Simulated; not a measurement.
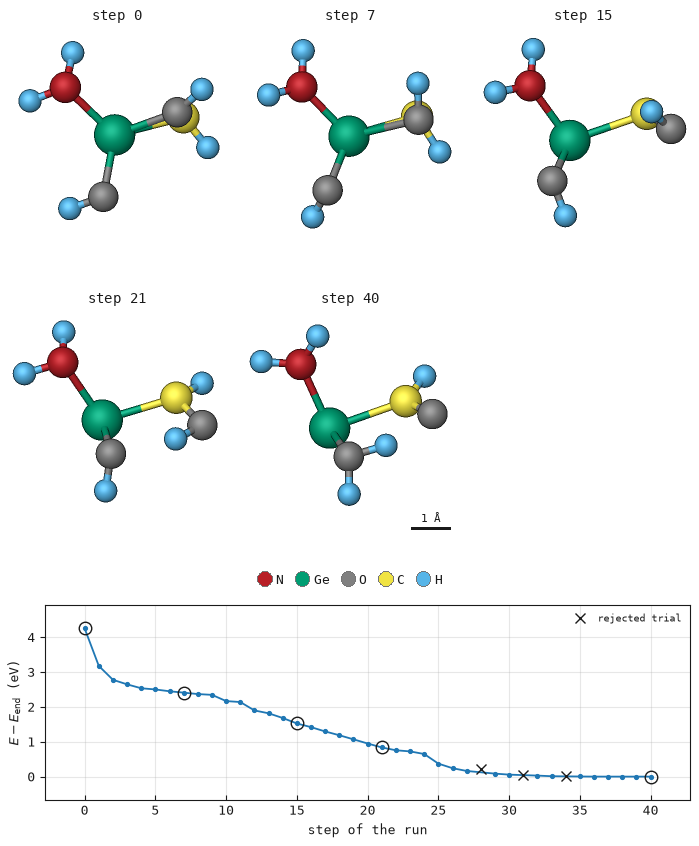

Frames of a relaxation of CH$_{5}$GeNO$_{2}$, marked on the history of the run. A ball-and-stick model, seen face on.

The run was meant to prepare an end point of a later path (hydrogen shift) calculation, from a guessed geometry; whether the relaxed structure still is that end point isn't judged here.

Method: RKS B3LYP/def2-SVP.

Input
```yaml
crystal:
  periodic: [false, false, false]
  atoms:
    - { symbol: "N", position_ang: [-1.5653, -0.8123, -0.2497] }
    - { symbol: Ge, position_ang: [0.169, -0.3084, 0.0028] }
    - { symbol: O, position_ang: [1.1889, -1.6217, 0.5917] }
    - { symbol: C, position_ang: [0.7722, 1.5524, 0.1523] }
    - { symbol: O, position_ang: [0.1955, 1.0092, 1.2755] }
    - { symbol: H, position_ang: [-2.0506, 0.0335, -0.7956] }
    - { symbol: H, position_ang: [-1.5908, -1.5963, -0.8899] }
    - { symbol: H, position_ang: [1.1609, -2.3278, -0.0718] }
    - { symbol: H, position_ang: [-0.1639, 1.63581, 1.95247] }
    - { symbol: H, position_ang: [1.7918, 1.727, 0.2528] }
basis:
  gaussian: { orbitals: def2-SVP }
hamiltonian:
  xc: b3lyp
relax:
  f_tol: 0.02
  max_steps: 50
```

Launched with:
```bash
dft run input.yaml --threads 2 --pin off --max-ram 3072MiB --backend cpu --events-out ev --progress --plain --runs-dir out
```

**What happens along the run?**

The atom that moves furthest after the best rigid fit is H9 (2.27 Å). By element the largest moves are H 2.27 Å, O 0.95 Å, Ge 0.91 Å, N 0.82 Å, C 0.35 Å. Among the contacts that change: O3–H9 3.781 → 1.001 Å, Ge2–O5 1.832 → 2.932 Å, O5–H9 0.990 → 1.685 Å, Ge2–O3 1.764 → 2.285 Å. New bonds form, among them: O3–H9 (3.78 → 1.00 Å). Bonds break, among them: Ge2–O5 (1.83 → 2.93 Å), O5–H9 (0.99 → 1.69 Å). Bond angles that change, for instance: Ge2–C4–O5 63.8° → 122.0°, O3–Ge2–C4 120.2° → 78.1°, N1–Ge2–C4 124.4° → 93.3°. After 37 accepted moves (40 points after the start) the energy has fallen by 4.252 eV. The largest force component goes from 7.4 to 0.011 eV/Å. The line search rejected the trial steps at points 28, 31, 34 of the run, counted from 0. From step 0 to 7: H7 moves most (0.54 Å), energy −1.842 eV. From step 7 to 15: H9 moves most (0.83 Å), energy −0.885 eV. From step 15 to 21: H9 moves most (1.13 Å), energy −0.688 eV. From step 21 to 40: H6 moves most (0.96 Å), energy −0.837 eV.

The B3LYP/def2-SVP relaxation behind this (10 atoms in its input) took 1.7 min of wall time on 2 threads of Intel Xeon Platinum 8488C (Sapphire Rapids), with a peak memory of 0.29 GiB. The host was shared with other jobs. The program was a development build.
